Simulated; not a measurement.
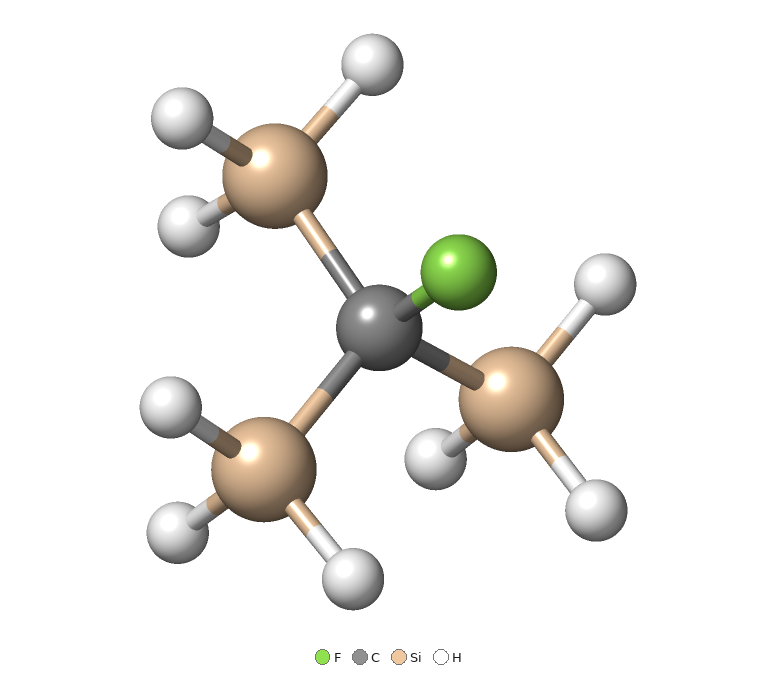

The picture comes from a calculation with the program.

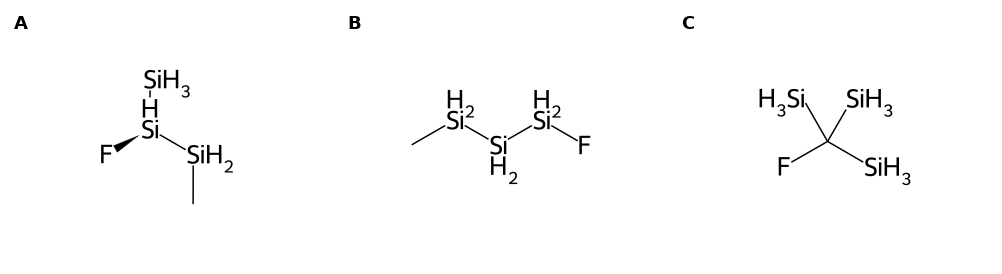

> The first picture shows one of the molecules drawn in the second. Which?

C, `FC([SiH3])([SiH3])[SiH3]`.

Timing: 3 timed runs behind this took 8.5 to 36 s of wall time each, on 2 threads of AMD EPYC 7R13, plus one NVIDIA H100 GPU for 2 of the runs. Shared hosts and GPUs; development build.
